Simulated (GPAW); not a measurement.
# Deformation density of SnSe

SnSe in the cubic space group Fm3̄m, a = 5.994 Å. Plotted is the PBE density from GPAW (a 450 eV cutoff and 6 × 6 × 6 k-points) minus the superposed densities of free spherical atoms, in a plane that holds the shortest Sn–Se distance. The cell and the atoms were relaxed with PBE first. Red marks more electrons than in the free atoms, blue fewer; grey discs hide the 0.65 Å about each nucleus in or near the plane.

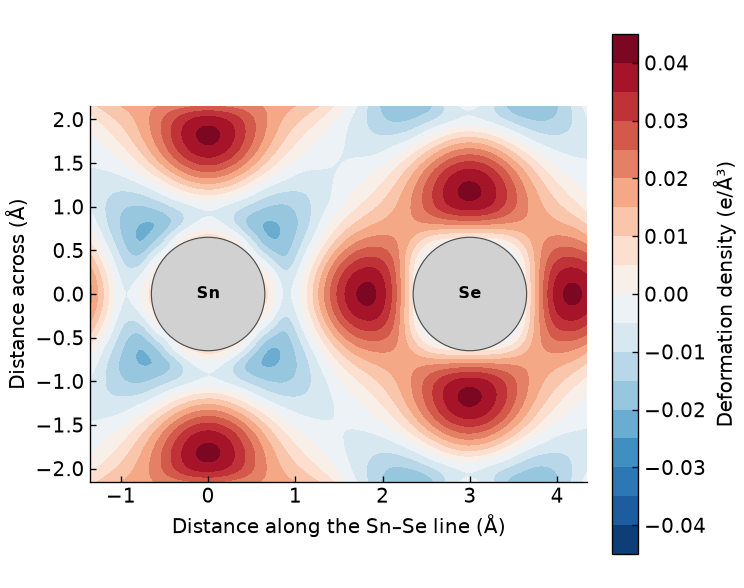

Sn and Se are 3.00 Å apart. Along the line between them the deformation density peaks 1.17 Å from Se, at 0.044 e/Å³; halfway it is 0.033 e/Å³. Summed over the region nearest to each atom, the charges are Se −0.23 e and Sn +0.23 e (positive: electrons lost). In the whole cell, more than half an ångström from the nuclei, the deformation density runs from −0.029 to 0.044 e/Å³.

Values given without a source come from calculations.

The run (GPAW, SCF and density, PBE, SnSe, 2 atoms, k-mesh 6×6×6, cutoff 450 eV) took 7.6 s on 4 MPI ranks of Arm Neoverse N1, shared host.
